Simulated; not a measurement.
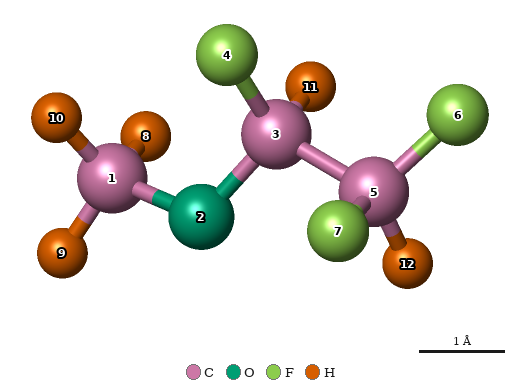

C₃H₅F₃O, before the relaxation. The picture is a ball-and-stick view, seen at a tilt.

The start comes from PBE-D4/def2-SVP.

These are results of an electronic-structure code, RKS PBE0-D4/def2-TZVP, not measurements.

Input file:
```yaml
crystal:
  periodic: [false, false, false]
  atoms:
    - {symbol: C, position_ang: [-1.245898, -0.762629, 1.231190]}
    - {symbol: O, position_ang: [-0.077939, -0.050333, 0.841968]}
    - {symbol: C, position_ang: [0.075435, 0.083347, -0.516261]}
    - {symbol: F, position_ang: [-0.903871, 0.896562, -1.067678]}
    - {symbol: C, position_ang: [1.451111, 0.712557, -0.767621]}
    - {symbol: F, position_ang: [1.716968, 0.674897, -2.105224]}
    - {symbol: F, position_ang: [1.459750, 2.005085, -0.356372]}
    - {symbol: H, position_ang: [-1.275206, -1.774595, 0.762930]}
    - {symbol: H, position_ang: [-1.208504, -0.874227, 2.330533]}
    - {symbol: H, position_ang: [-2.169631, -0.213881, 0.950053]}
    - {symbol: H, position_ang: [0.013558, -0.900569, -1.050312]}
    - {symbol: H, position_ang: [2.241226, 0.148585, -0.219306]}
basis:
  gaussian: {orbitals: def2-TZVP}
hamiltonian: {xc: pbe0, dispersion: d4}
relax: {f_tol: 0.005, max_steps: 150}
```

Command:
```bash
dft run in.yaml --threads 4 --pin off --events-out ev --progress --plain --max-ram 11315MiB
```

> Where does the relaxation end?

Over 6 accepted moves (7 points after the start) the energy falls by 4.95 kJ/mol. The largest force component goes from 0.6 to 0.0034 eV/Å. The line search rejected the trial step at point 4 of the run, counted from 0. The forces were under the threshold at step 5 (counted from 0), but the run went on from there. The atom that moves furthest after the best rigid fit is H8 (0.034 Å). By element the largest moves are H 0.034 Å, F 0.031 Å, O 0.020 Å, C 0.017 Å. Among the contacts that change: C1–H8 1.115 → 1.097 Å, C1–H10 1.111 → 1.092 Å, C3–F4 1.387 → 1.374 Å, O2–C3 1.373 → 1.361 Å.

Step by step:

```
step  E − E(0), kJ/mol  largest force component, eV/Å      note
   0              0.00                         0.5979          
   1             -4.46                         0.2079          
   2             -4.93                         0.0199          
   3             -4.94                         0.0077          
   4             -4.94                         0.0331  rejected
   5             -4.95                         0.0035          
   6             -4.95                         0.0078          
   7             -4.95                         0.0034
```

Final geometry:

```xyz
12

C    -1.2442   -0.7583    1.2209
O    -0.0897   -0.0342    0.8373
C     0.0743    0.0795   -0.5085
F    -0.8926    0.8796   -1.0675
C     1.4408    0.7015   -0.7592
F     1.6937    0.6857   -2.0876
F     1.4639    1.9792   -0.3415
H    -1.2489   -1.7530    0.7596
H    -1.2032   -0.8626    2.3034
H    -2.1545   -0.2238    0.9400
H     0.0105   -0.8919   -1.0224
H     2.2267    0.1430   -0.2406
```
